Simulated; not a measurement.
# Run report: TiRu$_{2}$, single-point calculation

- system: TiRu$_{2}$ (P6/mmm, 6 atoms in the cell)
- method: DFT, PBE, plane waves, PAW, Ueff = 8 eV on Ru d, no spin polarisation

The structure was made by a generator, so it may or may not be a known phase. Figures and captions count atoms from 1; the log counts them from 0 in places.

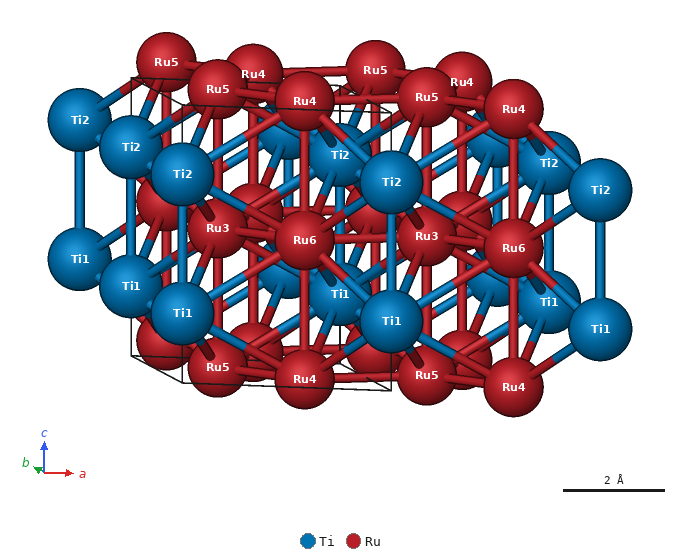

**Figure 1.** The input geometry (ball-and-stick view of the cell of the calculation, repeated 2 × 2 × 1, seen slightly off an axis; atoms are numbered from 1 in the order of the input). Near neighbours in the crystal (not all of them lie inside the picture): Ti has 12 Ru at 2.85 Å and 2 Ti at 2.78 Å; Ru has 5 Ru at 2.49 to 2.78 Å and 6 Ti at 2.85 Å.

## Results in brief

| quantity | value |
| --- | --- |
| outcome | converged |
| space group (tolerance 0.01 Å) | P6/mmm (191) |
| electrons treated | 88 |
| free energy | −28484.5576 eV |
| Fermi energy | 18.250 eV |
| gap on the k-point mesh | none (metallic) |
| pressure | 1.05 GPa |
| largest force (length of the vector) | under 0.001 eV/Å |
| hardware | 1 thread of Arm Neoverse V2, 256 GiB of memory available, shared host |
| wall time | 85 s |
| peak memory | 1.1 GiB |

Settings chosen away from the usual ones: kpoints.mp_grid.grid set to [15, 15, 8] (from [12, 12, 6]); accuracy set to medium; hamiltonian.hubbard set to {"sites": [{"species": "Ru", "l": "d", "u_eff": 8.0}], "double_counting": "fll"}. Warnings of the run: the structure was made exactly symmetric.

## The input
```yaml
crystal:
  lattice:
    - [4.3134474978, 0.0, 0.0]
    - [-2.1567237489, 3.735555111, 0.0]
    - [0.0, 0.0, 5.5531752595]
  atoms:
    - { symbol: Ti, position: [0.0, 0.0, 0.25] }
    - { symbol: Ti, position: [0.0, 0.0, 0.75] }
    - { symbol: Ru, position: [0.3333333333, 0.6666666667, 0.500000223] }
    - { symbol: Ru, position: [0.6666666667, 0.3333333333, 1.000000223] }
    - { symbol: Ru, position: [0.3333333333, 0.6666666667, -2.23e-07] }
    - { symbol: Ru, position: [0.6666666667, 0.3333333333, 0.499999777] }
basis:
  ecutwfc: 420
kpoints:
  mp_grid: { grid: [15, 15, 8] }
hamiltonian:
  xc: pbe
  hubbard: { sites: [{ species: Ru, l: d, u_eff: 8.0 }], double_counting: fll }
scf:
  occupations: { method: gaussian, width: 0.1 }
output:
  forces: true
  eigenvalues: true
  stress: true
accuracy: medium
```

Command:
```bash
dft run input.yaml --threads 1 --pin off --max-ram 2560MiB --backend cpu --events-out ev --progress --plain --runs-dir out
```

## The program's output
```
Warning: the atoms were moved onto the symmetric positions of the space group found under crystal.symmetry.tolerance 1.0e-5 (fractional; no operation is sought that the atoms, as they stand in a round, miss by more than twice it, and no atom is moved by as much as it), and the run uses the moved positions. Before a round's move an operation carried an atom to 2.48e-6 Å from where it should land, the largest such distance. Atom 2 (counting from 0) moved farthest, by 1.24e-6 Å; the longest move in fractions of the cell, of whichever atom, is 0.02 of the tolerance, in 1 round. To run the atoms as typed, lower crystal.symmetry.tolerance until the operations that they miss are no longer found, or set crystal.symmetry.detect: false (a key that needs symmetry detection or time reversal refuses this as the deck is read). The positions used, in the order of the run's atom list: position: [0.0, 0.0, 0.25]; position: [0.0, 0.0, 0.75]; position: [0.3333333333333333, 0.6666666666666666, 0.5]; position: [0.6666666666666666, 0.3333333333333333, 1.0]; position: [0.3333333333333333, 0.6666666666666666, 2.1400525640396313e-17]; position: [0.6666666666666666, 0.3333333333333333, 0.5]; The lattice was moved too: crystal.lattice keeps the space group found at crystal.symmetry.tolerance 1.0e-5 only nearly: the operation that it misses by the most changes a squared length by the fraction 6.85e-12. The run uses the lattice that is a stretch of the typed one, with no rotation, onto the one that keeps every operation to a double's rounding (on a very oblique basis the stretch itself rounds by more); the deck's lattice vector that moved farthest moved by 8.53e-12 Å. To run the lattice as typed, set crystal.symmetry.detect: false, as for the atoms. crystal.lattice made exact, in Å and degrees: [[4.313447497808532, 0.0, 0.0], [-2.156723748904266, 3.7355551109926113, 0.0], [0.0, 0.0, 5.5531752595]]. Pasted over the deck's crystal.lattice, beside positions in fractional coordinates, it runs the same cell (given as lengths and angles, that cell in the form's own orientation, a rigid turn of the misfit's size from the one run here, for which a checkpoint.post_process_only pass over this run's state can be refused: where this run relaxes nothing, give such a pass this deck's own crystal.lattice, as typed; behind a relaxation, as crystal.lattice, the state's own cell, identity.cell in its checkpoint.json), and a matrix so pasted ends this notice, except on a very skew basis of the lattice, where the rounding of the pasted numbers themselves can read as a misfit: the cell is then moved again, and that move is told again. The lattice as run is in this notice's lattice.as_run_ang field (Run.prep()["deck_notices"] in Python, the deck_notice line of an events file, deck_notices of dft run --dry-run=json, or deck_notices in record.json in the deck's checkpoint.write directory).
Ti: projections on atomic orbitals take those of the free atom [Ne] 3s2 3p6 3d2 4s2, of charge +0.00 (hamiltonian.pseudopotentials.projection_atoms); the dataset's partial waves leave at most 4.1e-7 of an orbital's norm unspanned inside its sphere
Ru: projections on atomic orbitals take those of the free atom [Ar 3d10] 4s2 4p6 4d7 5s1, of charge +0.00 (hamiltonian.pseudopotentials.projection_atoms); the dataset's partial waves leave at most 8.1e-6 of an orbital's norm unspanned inside its sphere
Engine: dft, aarch64-unknown-linux-gnu
Pseudopotentials: kind: paw
Pseudopotential: Ti, paw, valence charge 12, recommended cutoff 420 eV (normal), Ti.paw
Pseudopotential: Ru, paw, valence charge 16, recommended cutoff 420 eV (normal), Ru.paw
Functional definition: PBE
  parameter kappa = 0.804
  parameter beta = 0.06672455060314922
  exchange = pbe_x(kappa = kappa, mu = beta*pi^2/3)
  correlation = pbe_c(beta = beta)
Crystal: 6 atoms, lattice volume = 89.479 Å³
Basis set: ecut = 420 eV, 1753 PW (Γ), exchange–correlation on 60×60×80 points (8 copies of the dense FFT grid, shifted against one another)
Bands: 53, of which v1, the nominal top of the filled ones, is band 44 counted from 1 (43 counted from 0)
Symmetry: 48 space group operations
Space group: P6/mmm (ITA 191), of the structure as read, at distance tolerance 4.5e-5 Å
k-points: 135 of 1800
Non-local potential: Ti, projectors of the file, l = 0: 3, l = 1: 2, l = 2: 3, l = 3: 1
Non-local potential: Ru, projectors of the file, l = 0: 3, l = 1: 2, l = 2: 2, l = 3: 1
PAW form: soft (Blöchl's): semilocal exchange-correlation on the pseudo side does not see the compensation charge
PAW one-centre angular grid: Ti, 590 points (default); XC on 64 Gauss nodes
PAW one-centre angular grid: Ru, 590 points (default); XC on 64 Gauss nodes
Initial density: superposition of atomic densities (chi_scale 0.1, normalization cell, long waves of neutral atoms under a Hubbard term (reshape's long-wave potential 0.00 eV rms, cloud 3.06 Å wide))
Initial wavefunctions: pseudopotential atomic-orbital guess
Functional: x = pbe(κ = 0.804, μ = 0.2195149727645171), c = pbe(β = 0.06672455060314922)
SCF iter   1: F=—  HF=-28490.923636 eV  |F-HF|=—  |Δ(HF+E_count)|=         —  Δρ=2.25e-1  dr2=8.60e1  ethr=3.10e-3  ⟨swp⟩=3.7  Hψ=20250  notcnv=0
preconditioner: auto → Kerker (q_TF=auto, 2.721 Å⁻¹)  [metal: Δε(μ)=0.002 eV  Ē_g=3.872 eV  σ=0.100 eV  W_gap=0.01  n_scr=22 (ndim 8)  ℏωp=24.8 eV  f_vac=0.000  D(μ)=8.20/eV (n_scr^D=108)]
SCF iter   2: F=—  HF=-28488.503351 eV  |F-HF|=—  |Δ(HF+E_count)|=    2.42e0  Δρ=1.62e-1  dr2=3.87e1  ethr=3.10e-3  ⟨swp⟩=3.8  Hψ=16367  notcnv=0  defer=285
SCF iter   3: F=—  HF=-28484.917107 eV  |F-HF|=—  |Δ(HF+E_count)|=    3.59e0  Δρ=7.60e-2  dr2=8.12e0  ethr=3.10e-3  ⟨swp⟩=3.1  Hψ=14895  notcnv=0  defer=322
SCF iter   4: F=—  HF=-28485.132046 eV  |F-HF|=—  |Δ(HF+E_count)|=   2.15e-1  Δρ=7.90e-2  dr2=1.07e1  ethr=3.10e-3  ⟨swp⟩=3.4  Hψ=17348  notcnv=0  defer=341
SCF iter   5: F=—  HF=-28484.567667 eV  |F-HF|=—  |Δ(HF+E_count)|=   5.64e-1  Δρ=2.61e-2  dr2=1.19e0  ethr=3.10e-3  ⟨swp⟩=2.3  Hψ=9235  notcnv=0  defer=278
SCF iter   6: F=—  HF=-28484.531090 eV  |F-HF|=—  |Δ(HF+E_count)|=   3.66e-2  Δρ=8.33e-3  dr2=1.05e-1  ethr=1.36e-3  ⟨swp⟩=1.8  Hψ=7976  notcnv=0  defer=261
SCF iter   7: F=—  HF=-28484.561220 eV  |F-HF|=—  |Δ(HF+E_count)|=   3.01e-2  Δρ=1.10e-2  dr2=1.93e-1  ethr=1.19e-4  ⟨swp⟩=2.1  Hψ=10484  notcnv=0  defer=267
SCF iter   8: F=—  HF=-28484.553057 eV  |F-HF|=—  |Δ(HF+E_count)|=   8.16e-3  Δρ=3.38e-3  dr2=1.73e-2  ethr=1.19e-4  ⟨swp⟩=2.1  Hψ=8972  notcnv=0  defer=294
SCF iter   9: F=—  HF=-28484.554973 eV  |F-HF|=—  |Δ(HF+E_count)|=   1.92e-3  Δρ=9.07e-4  dr2=7.31e-4  ethr=1.97e-5  ⟨swp⟩=1.9  Hψ=8982  notcnv=0  defer=294
SCF iter  10: F=—  HF=-28484.556290 eV  |F-HF|=—  |Δ(HF+E_count)|=   1.32e-3  Δρ=1.72e-3  dr2=4.83e-3  ethr=8.31e-7  ⟨swp⟩=2.2  Hψ=12714  notcnv=0  defer=290
SCF iter  11: F=—  HF=-28484.557261 eV  |F-HF|=—  |Δ(HF+E_count)|=   9.71e-4  Δρ=8.23e-4  dr2=5.35e-4  ethr=8.31e-7  ⟨swp⟩=2.6  Hψ=13831  notcnv=0  defer=285
SCF iter  12: F=—  HF=-28484.557543 eV  |F-HF|=—  |Δ(HF+E_count)|=   2.82e-4  Δρ=4.92e-4  dr2=3.27e-4  ethr=6.07e-7  ⟨swp⟩=2.3  Hψ=13726  notcnv=0  defer=273
SCF iter  13: F=—  HF=-28484.557513 eV  |F-HF|=—  |Δ(HF+E_count)|=   3.02e-5  Δρ=3.54e-4  dr2=1.97e-4  ethr=3.72e-7  ⟨swp⟩=2.1  Hψ=11331  notcnv=0  defer=273
SCF iter  14: F=—  HF=-28484.557536 eV  |F-HF|=—  |Δ(HF+E_count)|=   2.27e-5  Δρ=1.62e-4  dr2=4.53e-5  ethr=2.23e-7  ⟨swp⟩=2.0  Hψ=9428  notcnv=0  defer=273
SCF iter  15: F=—  HF=-28484.557516 eV  |F-HF|=—  |Δ(HF+E_count)|=   1.97e-5  Δρ=7.11e-5  dr2=2.19e-6  ethr=5.14e-8  ⟨swp⟩=2.9  Hψ=13658  notcnv=0  defer=274
SCF iter  16: F=—  HF=-28484.557550 eV  |F-HF|=—  |Δ(HF+E_count)|=   3.42e-5  Δρ=2.57e-5  dr2=9.65e-7  ethr=2.48e-9  ⟨swp⟩=3.0  Hψ=14975  notcnv=0  defer=269
SCF iter  17: F=-28484.557551 eV  HF=-28484.557551 eV  |F-HF|=3.89e-10  |Δ(HF+E_count)|=   2.78e-7  Δρ=3.98e-6  dr2=6.86e-9  ethr=1.14e-10  ⟨swp⟩=8.1  Hψ=36804  notcnv=0
SCF 1 converged in 17 iterations: F = -28484.557551 eV  dr2 = 6.86e-9
  greatest PAW one-centre occupation: 0.999 electrons in one spin orbital (limit 2), on the Ti atom at site 1 (counted from 0), in its partial waves of l = 0
```

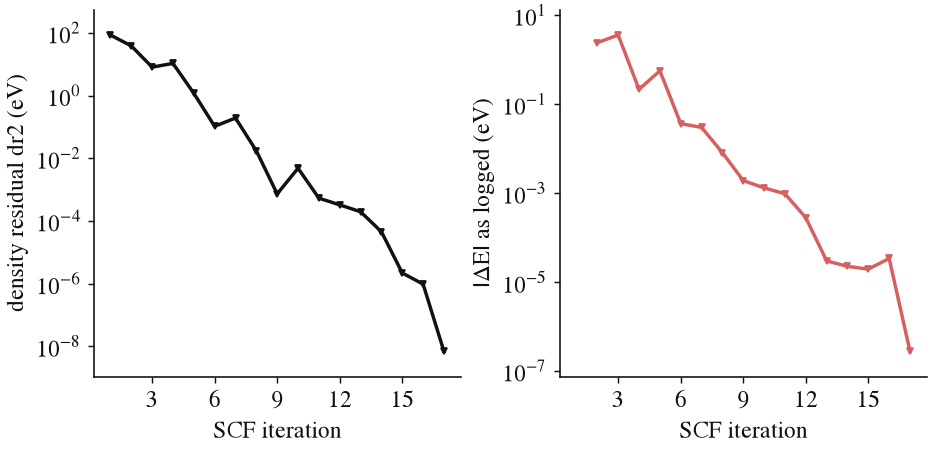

**Figure 2.** Convergence of the self-consistent field: density residual dr2 and size of the energy change against the SCF iteration. The residual comes down, with one marked jump up, by a factor of about 7, at step 10.

```
SCF converged after 17 iterations
Free energy (F): -28484.557551 eV
Harris-Foulkes:  -28484.557551 eV  (|F-HF|=3.89e-10)
Internal energy: -28484.526075 eV  (E = F + TS)
E sigma→0 (E₀):  -28484.541813 eV
Entropy (-TS):   -0.031476 eV (-5.246 meV/atom)
Fermi energy:    18.249824 eV
--- Per-component energies (eV) ---
  E_band       = -662.967985
  E_kinetic    = 2623.890570
  E_local      = -7198.522913  (includes V_loc(G=0)·N_el)
  E_nonlocal   = 1400.244895
  E_hartree    = 2508.775340
  E_xc         = -960.129463
  E_vxc        = -1204.574531  (∫ρ·V_xc dr)
  E_hubbard    = 28.173169  (on-site DFT+U / exact-exchange correction)
  E_vhub       = -65.291666  (the Hubbard potential's part of the band-sum identity)
  E_paw        = -15943.374267  (= ΣΔE_a)
  E_vpaw       = -1236.268962  (= ΣTr[D̂ρ^β])
  E_aug_tail   = -0.000406  (compensation charges beyond the density's cutoff)
  E_ewald      = -10943.582999
  E_smearing   = -0.031476  (= −TS)
  E_closure    = -0.000000  (closes the sum)
  Σ components = -28484.557551   (vs F -28484.557551, Δ=0.00e0)
--- Forces (eV/Å), atoms counted from 1 ---
  atom   1  Ti     0.00000000     0.00000000     0.00000000
  atom   2  Ti     0.00000000     0.00000000     0.00000000
  atom   3  Ru    -0.00000000     0.00000000     0.00000000
  atom   4  Ru     0.00000000    -0.00000000    -0.00000000
  atom   5  Ru     0.00000000     0.00000000     0.00000000
  atom   6  Ru    -0.00000000    -0.00000000    -0.00000000
  max |Σ_I F_I| component: 4.63e-18 eV/Å
--- Stress (GPa, compression-positive) ---
       -1.627794       0.000000      -0.000000
       -0.000000      -1.627794       0.000000
       -0.000000       0.000000       6.414108
  P = ⅓ Tr σ = 1.0528 GPa (10.528 kbar)
--- Band table (eV; the first three rows and the last of 135) ---
  k-point 0: bands = ["-52.0651", "-52.0419", "-51.8559", "-51.8070", "-39.0656", "-38.9994", "-22.5073", "-22.5073", "-22.4533", "-22.4533", "-22.2389", "-22.0197", "-21.8049", "-21.7619", "-21.7619", "-21.7140", "-21.7140", "-21.6291", "-15.5035", "-15.2753", "-15.2753", "-15.2251", "-15.2251", "-14.9842", "12.2172", "12.7417", "12.7417", "14.1263", "14.6474", "14.7912", "14.7912", "15.2657", "15.2657", "16.0012", "16.0012", "16.0290", "16.0290", "16.2935", "16.2935", "16.4119", "16.7041", "16.7041", "17.1941", "17.7527", "17.7527", "18.2312", "18.5155", "18.5155", "20.7671", "20.7671", "20.9524", "20.9524", "20.9686"]
  k-point 1: bands = ["-52.0636", "-52.0419", "-51.8539", "-51.8085", "-39.0631", "-39.0019", "-22.5054", "-22.5054", "-22.4555", "-22.4555", "-22.2235", "-22.0056", "-21.8223", "-21.7601", "-21.7601", "-21.7159", "-21.7159", "-21.6447", "-15.4842", "-15.2734", "-15.2734", "-15.2270", "-15.2270", "-15.0045", "12.3113", "12.8193", "12.8193", "14.2140", "14.5576", "14.8087", "14.8087", "15.2481", "15.2481", "15.7251", "15.7251", "16.0608", "16.0608", "16.3729", "16.3729", "16.5517", "16.6930", "16.6930", "17.0337", "17.6768", "17.6768", "18.3175", "18.7096", "18.7096", "20.7179", "20.7179", "20.9448", "20.9448", "20.9566"]
  k-point 2: bands = ["-52.0595", "-52.0423", "-51.8481", "-51.8132", "-39.0559", "-39.0091", "-22.5000", "-22.5000", "-22.4618", "-22.4618", "-22.1789", "-21.9651", "-21.8716", "-21.7551", "-21.7551", "-21.7212", "-21.7212", "-21.6887", "-15.4291", "-15.2679", "-15.2679", "-15.2324", "-15.2324", "-15.0620", "12.5798", "13.0493", "13.0493", "14.3016", "14.4713", "14.8594", "14.8594", "15.1475", "15.1475", "15.1976", "15.1976", "16.2329", "16.2329", "16.4420", "16.4420", "16.6015", "16.6616", "16.6616", "16.9634", "17.4653", "17.4653", "18.5738", "19.1345", "19.1345", "20.4765", "20.5717", "20.5717", "20.9261", "20.9261"]
  k-point 134: bands = ["-51.9472", "-51.9472", "-51.9472", "-51.9472", "-39.0578", "-39.0578", "-22.5704", "-22.5704", "-22.1048", "-22.1048", "-22.1048", "-22.1048", "-21.9345", "-21.9345", "-21.9345", "-21.9345", "-21.6207", "-21.6207", "-15.2467", "-15.2467", "-15.2467", "-15.2467", "-15.2459", "-15.2459", "13.0838", "13.0838", "13.6976", "13.6976", "14.7203", "14.7203", "14.7203", "14.7203", "15.3658", "15.3658", "15.3658", "15.3658", "17.0888", "17.0888", "17.0888", "17.0888", "17.6284", "17.6284", "17.6284", "17.6284", "17.9086", "17.9086", "18.7986", "18.7986", "20.4502", "20.4502", "20.4502", "20.4502", "20.4655"]
Occupation matrices written to [file]
```
